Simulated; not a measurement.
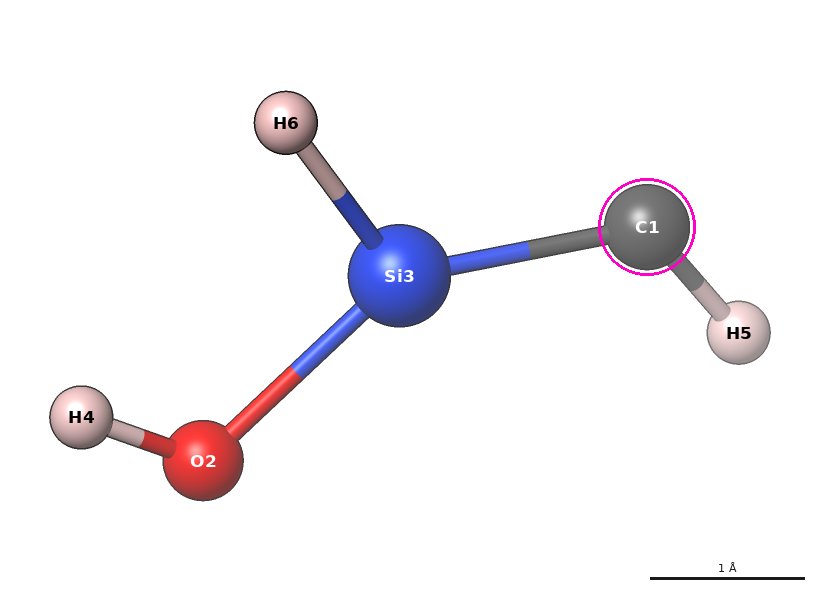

Orthographic view. Atoms fade into the background with distance from the viewer. State: charge −1, singlet. The computed structure is the end point of a PBE-D4/def2-SVPD optimisation. No frequency run is at hand to confirm it as a minimum.

**Name the neighbours of the circled atom.**

The circled atom is C1; it is bonded to Si3, H5.

**Which two atoms are farthest apart in space?**

H4 and H5, 4.52 Å.

**What is the shortest path along bonds from the circled atom to H4?**

C1–Si3–O2–H4, 3 bonds; through space the two are 3.95 Å apart.

**Which atom is nearest the viewer?**

H6, 1.0 Å in front of the mean position.

Cost: the calculation behind this (6 atoms in its input) took 34 s on 2 threads of Arm Neoverse V1. The host was shared, and the program was a development build.
